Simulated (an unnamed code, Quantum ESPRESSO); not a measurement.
# Complex bands of CsBr, caesium chloride type, lattice constant set to 4.314 Å, part 2 of 3

Wanted: the complex band structure of CsBr, caesium chloride type, lattice constant set to 4.314 Å, as for a tunnel barrier.

Quantum ESPRESSO 7.5; plane-wave DFT, LDA, GBRV ultrasoft pseudopotentials; cross-check by the unnamed code with PAW datasets.

So far. Step 2 (Self-consistent run): The run needed 7 iterations to bring the estimated error under 1e-09 Ry.

The structure was built from a prototype and need not be the compound's stable phase.

**3. Complex bands with pwcond.x**

Level of this step: complex band structure by pwcond; plane-wave DFT, LDA, GBRV ultrasoft pseudopotentials (Quantum ESPRESSO).

ikind = 0 solves one period of the crystal for all kz, real and complex, at each energy and k across. ewind and epsproj trim the two-dimensional plane-wave basis; nz1 sets the subslabs.

cbs.in reads:

```
&inputcond
  outdir = './out'
  prefixl = 'scf'
  band_file = 'cbs'
  ikind = 0
  ewind = 4.0
  epsproj = 1e-05
  nz1 = 7
  energy0 = 7.44
  denergy = -0.24
/
4
  0.00000000 0.00000000 1.00000000
  0.50000000 0.00000000 1.00000000
  0.50000000 0.50000000 1.00000000
  0.25000000 0.00000000 1.00000000
40
```

On the command line:

```console
OMP_NUM_THREADS=1 mpirun -n 2 pwcond.x -in cbs.in > cbs.out
```

Log:

```text
[banner, memory and clock lines left out]
Program PWCOND v.7.5 starts

          URL

     ./out/scf.save/

     IMPORTANT: XC functional enforced from input :
     Exchange-correlation= PZ
                           (   1   1   0   0   0   0   0)
     Any further DFT definition will be discarded
     Please, verify this is what you really want

     Reading collected, re-writing distributed wavefunctions

===== INPUT FILE containing the left lead =====

     GEOMETRY:

     lattice parameter (alat)  =       8.1523  a.u.
     the volume                =     541.7975 (a.u.)^3
     the cross section         =      66.4596 (a.u.)^2
     l of the unit cell        =       1.0000 (alat)
     number of atoms/cell      =            2
     number of atomic types    =            2

     crystal axes: (cart. coord. in units of alat)
               a(1) = (  1.0000  0.0000  0.0000 )
               a(2) = (  0.0000  1.0000  0.0000 )
               a(3) = (  0.0000  0.0000  1.0000 )

   Cartesian axes

     site n.     atom                  positions (alat units)
          1        Cs     tau(  1)=(  0.0000  0.0000  1.0000  )
          2        Br     tau(  2)=(  0.5000  0.5000  0.5000  )

     nr1s                      =           36
     nr2s                      =           36
     nr3s                      =           36
     nr1sx                     =           36
     nr2sx                     =           36
     nr3sx                     =           36
     nr1                       =           40
     nr2                       =           40
     nr3                       =           40
     nr1x                      =           40
     nr2x                      =           40
     nr3x                      =           40

 _______________________________
  Radii of nonlocal spheres:

     type       ibeta     ang. mom.          radius (alat units)
       Cs         1         0                    0.2842
       Cs         2         0                    0.2842
       Cs         3         1                    0.2842
       Cs         4         1                    0.2842
       Cs         5         2                    0.2842
       Cs         6         2                    0.2842
       Br         1         0                    0.2467
       Br         2         0                    0.2467
       Br         3         1                    0.2467
       Br         4         1                    0.2467
       Br         5         2                    0.2467
       Br         6         2                    0.2467
----- General information -----

----- Complex band structure calculation -----

     nrx                       =           36
     nry                       =           36
     nz1                       =            7

     energy0               =         7.4E+00
     denergy               =        -2.4E-01
     nenergy               =         40
     ecut2d                =         4.0E+01
     ewind                 =         4.0E+00
     epsproj               =         1.0E-05

     number of k_|| points=    4
                       cryst. coord.
        k(    1) = (   0.0000000   0.0000000), wk =   0.2500000
        k(    2) = (   0.5000000   0.0000000), wk =   0.2500000
        k(    3) = (   0.5000000   0.5000000), wk =   0.2500000
        k(    4) = (   0.2500000   0.0000000), wk =   0.2500000
----- Information about left lead -----

     nocros                   =           18
     noins                    =           18
     norb                     =           54
     norbf                    =           54
     nrz                      =           36

      iorb      type   ibeta   ang. mom.   m       position (alat)
        1        1       1        0        1   taunew(   1)=(  0.0000  0.0000  0.0000)
        2        1       2        0        1   taunew(   2)=(  0.0000  0.0000  0.0000)
        3        1       3        1        1   taunew(   3)=(  0.0000  0.0000  0.0000)
        4        1       3        1        2   taunew(   4)=(  0.0000  0.0000  0.0000)
        5        1       3        1        3   taunew(   5)=(  0.0000  0.0000  0.0000)
        6        1       4        1        1   taunew(   6)=(  0.0000  0.0000  0.0000)
        7        1       4        1        2   taunew(   7)=(  0.0000  0.0000  0.0000)
        8        1       4        1        3   taunew(   8)=(  0.0000  0.0000  0.0000)
        9        1       5        2        1   taunew(   9)=(  0.0000  0.0000  0.0000)
       10        1       5        2        2   taunew(  10)=(  0.0000  0.0000  0.0000)
       11        1       5        2        3   taunew(  11)=(  0.0000  0.0000  0.0000)
       12        1       5        2        4   taunew(  12)=(  0.0000  0.0000  0.0000)
       13        1       5        2        5   taunew(  13)=(  0.0000  0.0000  0.0000)
       14        1       6        2        1   taunew(  14)=(  0.0000  0.0000  0.0000)
       15        1       6        2        2   taunew(  15)=(  0.0000  0.0000  0.0000)
       16        1       6        2        3   taunew(  16)=(  0.0000  0.0000  0.0000)
       17        1       6        2        4   taunew(  17)=(  0.0000  0.0000  0.0000)
       18        1       6        2        5   taunew(  18)=(  0.0000  0.0000  0.0000)
       19        2       1        0        1   taunew(  19)=(  0.5000  0.5000  0.5000)
       20        2       2        0        1   taunew(  20)=(  0.5000  0.5000  0.5000)
       21        2       3        1        1   taunew(  21)=(  0.5000  0.5000  0.5000)
       22        2       3        1        2   taunew(  22)=(  0.5000  0.5000  0.5000)
       23        2       3        1        3   taunew(  23)=(  0.5000  0.5000  0.5000)
       24        2       4        1        1   taunew(  24)=(  0.5000  0.5000  0.5000)
       25        2       4        1        2   taunew(  25)=(  0.5000  0.5000  0.5000)
       26        2       4        1        3   taunew(  26)=(  0.5000  0.5000  0.5000)
       27        2       5        2        1   taunew(  27)=(  0.5000  0.5000  0.5000)
       28        2       5        2        2   taunew(  28)=(  0.5000  0.5000  0.5000)
       29        2       5        2        3   taunew(  29)=(  0.5000  0.5000  0.5000)
       30        2       5        2        4   taunew(  30)=(  0.5000  0.5000  0.5000)
       31        2       5        2        5   taunew(  31)=(  0.5000  0.5000  0.5000)
       32        2       6        2        1   taunew(  32)=(  0.5000  0.5000  0.5000)
       33        2       6        2        2   taunew(  33)=(  0.5000  0.5000  0.5000)
       34        2       6        2        3   taunew(  34)=(  0.5000  0.5000  0.5000)
       35        2       6        2        4   taunew(  35)=(  0.5000  0.5000  0.5000)
       36        2       6        2        5   taunew(  36)=(  0.5000  0.5000  0.5000)
       37        1       1        0        1   taunew(  37)=(  0.0000  0.0000  1.0000)
       38        1       2        0        1   taunew(  38)=(  0.0000  0.0000  1.0000)
       39        1       3        1        1   taunew(  39)=(  0.0000  0.0000  1.0000)
       40        1       3        1        2   taunew(  40)=(  0.0000  0.0000  1.0000)
       41        1       3        1        3   taunew(  41)=(  0.0000  0.0000  1.0000)
       42        1       4        1        1   taunew(  42)=(  0.0000  0.0000  1.0000)
       43        1       4        1        2   taunew(  43)=(  0.0000  0.0000  1.0000)
       44        1       4        1        3   taunew(  44)=(  0.0000  0.0000  1.0000)
       45        1       5        2        1   taunew(  45)=(  0.0000  0.0000  1.0000)
       46        1       5        2        2   taunew(  46)=(  0.0000  0.0000  1.0000)
       47        1       5        2        3   taunew(  47)=(  0.0000  0.0000  1.0000)
       48        1       5        2        4   taunew(  48)=(  0.0000  0.0000  1.0000)
       49        1       5        2        5   taunew(  49)=(  0.0000  0.0000  1.0000)
       50        1       6        2        1   taunew(  50)=(  0.0000  0.0000  1.0000)
       51        1       6        2        2   taunew(  51)=(  0.0000  0.0000  1.0000)
       52        1       6        2        3   taunew(  52)=(  0.0000  0.0000  1.0000)
       53        1       6        2        4   taunew(  53)=(  0.0000  0.0000  1.0000)
       54        1       6        2        5   taunew(  54)=(  0.0000  0.0000  1.0000)
    k slab    z(k)  z(k+1)     crossing(iorb=1,norb)
    1   0.0000 0.0278 0.0278   111111111111111111000000000000000000000000000000000000
    2   0.0278 0.0556 0.0278   111111111111111111000000000000000000000000000000000000
    3   0.0556 0.0833 0.0278   111111111111111111000000000000000000000000000000000000
    4   0.0833 0.1111 0.0278   111111111111111111000000000000000000000000000000000000
    5   0.1111 0.1389 0.0278   111111111111111111000000000000000000000000000000000000
    6   0.1389 0.1667 0.0278   111111111111111111000000000000000000000000000000000000
    7   0.1667 0.1944 0.0278   111111111111111111000000000000000000000000000000000000
    8   0.1944 0.2222 0.0278   111111111111111111000000000000000000000000000000000000
    9   0.2222 0.2500 0.0278   111111111111111111000000000000000000000000000000000000
   10   0.2500 0.2778 0.0278   111111111111111111111111111111111111000000000000000000
   11   0.2778 0.3056 0.0278   111111111111111111111111111111111111000000000000000000
   12   0.3056 0.3333 0.0278   000000000000000000111111111111111111000000000000000000
   13   0.3333 0.3611 0.0278   000000000000000000111111111111111111000000000000000000
   14   0.3611 0.3889 0.0278   000000000000000000111111111111111111000000000000000000
   15   0.3889 0.4167 0.0278   000000000000000000111111111111111111000000000000000000
   16   0.4167 0.4444 0.0278   000000000000000000111111111111111111000000000000000000
   17   0.4444 0.4722 0.0278   000000000000000000111111111111111111000000000000000000
   18   0.4722 0.5000 0.0278   000000000000000000111111111111111111000000000000000000
   19   0.5000 0.5278 0.0278   000000000000000000111111111111111111000000000000000000
   20   0.5278 0.5556 0.0278   000000000000000000111111111111111111000000000000000000
   21   0.5556 0.5833 0.0278   000000000000000000111111111111111111000000000000000000
   22   0.5833 0.6111 0.0278   000000000000000000111111111111111111000000000000000000
   23   0.6111 0.6389 0.0278   000000000000000000111111111111111111000000000000000000
   24   0.6389 0.6667 0.0278   000000000000000000111111111111111111000000000000000000
   25   0.6667 0.6944 0.0278   000000000000000000111111111111111111000000000000000000
   26   0.6944 0.7222 0.0278   000000000000000000111111111111111111111111111111111111
   27   0.7222 0.7500 0.0278   000000000000000000111111111111111111111111111111111111
   28   0.7500 0.7778 0.0278   000000000000000000000000000000000000111111111111111111
   29   0.7778 0.8056 0.0278   000000000000000000000000000000000000111111111111111111
   30   0.8056 0.8333 0.0278   000000000000000000000000000000000000111111111111111111
   31   0.8333 0.8611 0.0278   000000000000000000000000000000000000111111111111111111
   32   0.8611 0.8889 0.0278   000000000000000000000000000000000000111111111111111111
   33   0.8889 0.9167 0.0278   000000000000000000000000000000000000111111111111111111
   34   0.9167 0.9444 0.0278   000000000000000000000000000000000000111111111111111111
   35   0.9444 0.9722 0.0278   000000000000000000000000000000000000111111111111111111
   36   0.9722 1.0000 0.0278   000000000000000000000000000000000000111111111111111111
 ngper, shell number =          213          31
 ngper, n2d =          213         121
---  E-Ef =    7.4400000  k =    0.0000000   0.0000000
---  ie =          1  ik =          1
 Nchannels of the left tip =            0
 Right moving states:
   k1(2pi/a)   k2(2pi/a)   E-Ef (eV)
 Left moving states:
   k1(2pi/a)   k2(2pi/a)   E-Ef (eV)

---  E-Ef =    7.2000000  k =    0.0000000   0.0000000
---  ie =          2  ik =          1
 Nchannels of the left tip =            1
 Right moving states:
   k1(2pi/a)   k2(2pi/a)   E-Ef (eV)
   0.4195396   0.0000000   7.2000000
 Left moving states:
   k1(2pi/a)   k2(2pi/a)   E-Ef (eV)
  -0.4195396   0.0000000   7.2000000
[... further energies and points left out ...]
---  E-Ef =   -1.6800000  k =    0.2500000   0.0000000
---  ie =         39  ik =          4
 Nchannels of the left tip =            0
 Right moving states:
   k1(2pi/a)   k2(2pi/a)   E-Ef (eV)
 Left moving states:
   k1(2pi/a)   k2(2pi/a)   E-Ef (eV)

---  E-Ef =   -1.9200000  k =    0.2500000   0.0000000
---  ie =         40  ik =          4
 Nchannels of the left tip =            0
 Right moving states:
   k1(2pi/a)   k2(2pi/a)   E-Ef (eV)
 Left moving states:
   k1(2pi/a)   k2(2pi/a)   E-Ef (eV)

Note: The following floating-point exceptions are signalling: IEEE_UNDERFLOW_FLAG IEEE_DENORMAL
Note: The following floating-point exceptions are signalling: IEEE_UNDERFLOW_FLAG IEEE_DENORMAL
```

Read from the output:

- peak of the smallest κ at the zone centre: 0.293 Å⁻¹
- energy of the peak at the zone centre: 1.92 eV
- peak of the smallest κ at (1/2, 0): 0.508 Å⁻¹
- peak of the smallest κ at (1/2, 1/2): 0.343 Å⁻¹
- peak of the smallest κ at (1/4, 0): 0.424 Å⁻¹

K across = (0, 0) in the cell's reciprocal vectors; values within 0.0025 1/Å of each other count once, columns are sorted by size at each energy, a dash where no further value was kept. Table of Im kz of the slowest decaying states by energy, zero at the highest filled level of the SCF mesh:

| energy (eV) | decay 1 (Å⁻¹) | decay 2 (Å⁻¹) | decay 3 (Å⁻¹) |
| --- | --- | --- | --- |
| -1.92 | 0.332 | 0.613 | 0.767 |
| -1.44 | 0.135 | 0.605 | 0.71 |
| -0.72 | 0.553 | 0.587 | 1.26 |
| -0.24 | 0.188 | 0.572 | 1.20 |
| 0.00 | 0.019 | 0.047 | 0.563 |
| 0.24 | 0.155 | 0.462 | 0.553 |
| 0.72 | 0.24 | 0.531 | 0.732 |
| 1.44 | 0.287 | 0.492 | 0.906 |
| 1.92 | 0.293 | 0.461 | 0.907 |
| 2.40 | 0.284 | 0.425 | 0.835 |
| 3.12 | 0.24 | 0.36 | 0.699 |
| 3.60 | 0.178 | 0.306 | 0.589 |
| 4.08 | 0.235 | 0.45 | 0.832 |
| 4.80 | 0.787 | 1.15 | 1.18 |
| 5.28 | 0.752 | 1.10 | 1.11 |
| 5.76 | 0.063 | 0.712 | 1.04 |
| 6.24 | 0.194 | 0.667 | 0.969 |
| 6.96 | 0.207 | 0.586 | 0.843 |
| 7.44 | 0.1 | 0.165 | 0.518 |

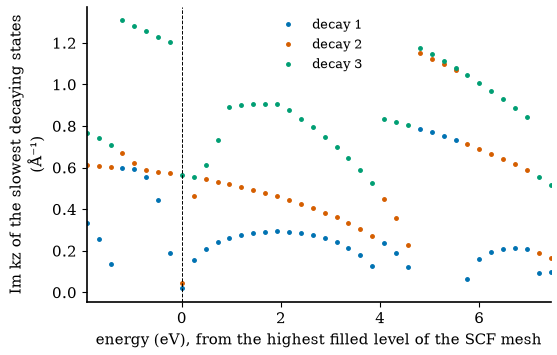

Im kz of the slowest decaying states against energy.

K across = (0, 0) in the cell's reciprocal vectors. Re kz of states that move upwards against energy, zero at the highest filled level of the SCF mesh:

| energy (eV) | channel 1 (Å⁻¹) | channel 2 (Å⁻¹) | channel 3 (Å⁻¹) |
| --- | --- | --- | --- |
| -1.92 | - | - | - |
| -1.44 | - | - | - |
| -0.72 | -0.343 | - | - |
| -0.24 | -0.172 | - | - |
| 0.00 | - | - | - |
| 0.24 | - | - | - |
| 0.72 | - | - | - |
| 1.44 | - | - | - |
| 1.92 | - | - | - |
| 2.40 | - | - | - |
| 3.12 | - | - | - |
| 3.60 | - | - | - |
| 4.08 | 0.0400 | - | - |
| 4.80 | 0.0877 | 0.166 | 0.258 |
| 5.28 | 0.235 | 0.346 | 0.450 |
| 5.76 | 0.331 | 0.429 | - |
| 6.24 | 0.415 | 0.513 | - |
| 6.96 | 0.548 | 0.701 | - |
| 7.44 | - | - | - |

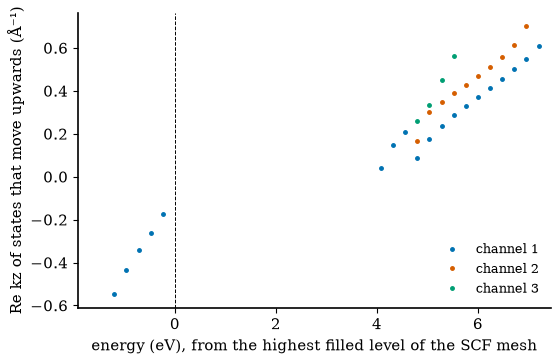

Re kz of states that move upwards against energy.

K across = (1/2, 0) in the cell's reciprocal vectors; values within 0.0025 1/Å of each other count once, columns are sorted by size at each energy, a dash where no further value was kept. Im kz of the slowest decaying states against energy, zero at the highest filled level of the SCF mesh:

| energy (eV) | decay 1 (Å⁻¹) | decay 2 (Å⁻¹) | decay 3 (Å⁻¹) |
| --- | --- | --- | --- |
| -1.92 | 0.332 | 0.73 | 0.966 |
| -1.44 | 0.148 | 0.668 | 0.86 |
| -0.72 | 0.329 | 0.626 | 0.648 |
| -0.24 | 0.2 | 0.292 | 0.7 |
| 0.00 | 0.015 | 0.267 | 0.363 |
| 0.24 | 0.356 | 0.411 | 0.709 |
| 0.72 | 0.44 | 0.473 | 0.578 |
| 1.44 | 0.491 | 0.512 | 0.651 |
| 1.92 | 0.505 | 0.516 | 0.614 |
| 2.40 | 0.505 | 0.509 | 0.576 |
| 3.12 | 0.465 | 0.503 | 0.516 |
| 3.60 | 0.42 | 0.473 | 0.488 |
| 4.08 | 0.357 | 0.419 | 0.424 |
| 4.80 | 0.177 | 0.269 | 0.333 |
| 5.28 | 0.247 | 0.414 | 0.512 |
| 5.76 | 0.379 | 0.449 | 0.458 |
| 6.24 | 0.149 | 0.337 | 0.367 |
| 6.96 | 0.142 | 0.146 | 0.248 |
| 7.44 | 0.079 | 0.133 | 0.25 |

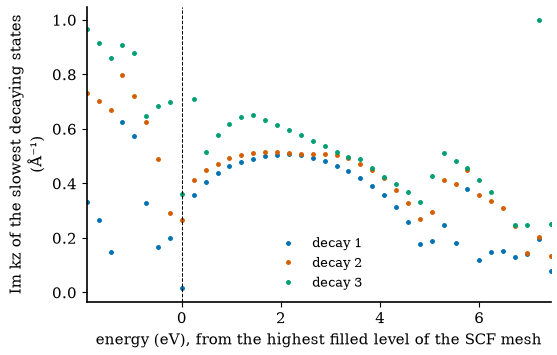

Im kz of the slowest decaying states, plotted against energy.

K across = (1/2, 1/2) in the cell's reciprocal vectors; values within 0.0025 1/Å of each other count once, columns are sorted by size at each energy, a dash where no further value was kept. The Im kz of the slowest decaying states by energy, zero at the highest filled level of the SCF mesh:

| energy (eV) | decay 1 (Å⁻¹) | decay 2 (Å⁻¹) | decay 3 (Å⁻¹) |
| --- | --- | --- | --- |
| -1.92 | 0.396 | 0.453 | 0.592 |
| -1.20 | 0.076 | 0.097 | 0.584 |
| -0.48 | 0.182 | 0.57 | 1.43 |
| 0.00 | 0.013 | 0.394 | 0.556 |
| 0.24 | 0.171 | 0.449 | 0.548 |
| 0.96 | 0.293 | 0.519 | 0.553 |
| 1.68 | 0.335 | 0.483 | 0.615 |
| 2.40 | 0.343 | 0.437 | 0.657 |
| 3.12 | 0.327 | 0.38 | 0.691 |
| 3.84 | 0.289 | 0.304 | 0.738 |
| 4.56 | 0.19 | 0.217 | 0.749 |
| 5.28 | 0.679 | 1.40 | 1.42 |
| 6.00 | 0.589 | 1.33 | 1.34 |
| 6.72 | 0.453 | 1.25 | 1.39 |
| 7.44 | 0.525 | 1.15 | 1.16 |

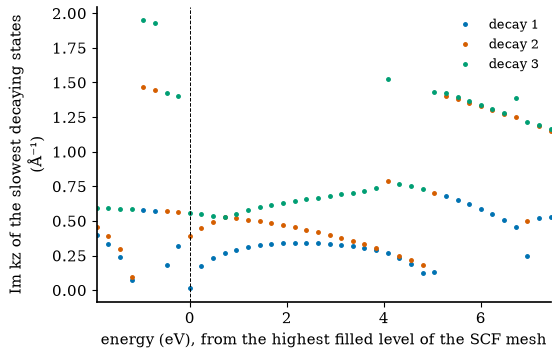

Im kz of the slowest decaying states against energy.

K across = (1/4, 0) in the cell's reciprocal vectors; values within 0.0025 1/Å of each other count once, columns are sorted by size at each energy, a dash where no further value was kept. The Im kz of the slowest decaying states by energy, zero at the highest filled level of the SCF mesh:

| energy (eV) | decay 1 (Å⁻¹) | decay 2 (Å⁻¹) | decay 3 (Å⁻¹) |
| --- | --- | --- | --- |
| -0.96 | 0.058 | 0.343 | 0.563 |
| 0.00 | 0.164 | 0.549 | 0.599 |
| 0.96 | 0.383 | 0.676 | 0.699 |
| 1.92 | 0.423 | 0.592 | 0.693 |
| 2.88 | 0.409 | 0.507 | 0.658 |
| 4.08 | 0.317 | 0.402 | 0.564 |
| 5.04 | 0.086 | 0.257 | 0.42 |
| 6.00 | 0.162 | 0.341 | 0.518 |
| 6.96 | 0.308 | 0.327 | 0.346 |

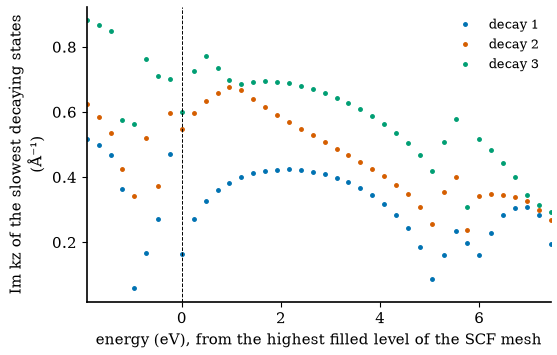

Im kz of the slowest decaying states, plotted against energy.

[end of part 2 of 3]

[Logs are printed without paths, hosts, clocks, repeated set-up lines and the standing remarks that a program may print on its own settings, such as how far it seeks lower states.]

[Hosts, paths, dates, database ids (printed as entryN), source tags and the programs' standing remarks are cut or masked in the printed files.]

[Maps of the electrostatic potential energy from the unnamed code leave out the sawtooth potential of an applied field or a dipole correction, so their vacuum need not be flat; planar profiles and work functions include it.]
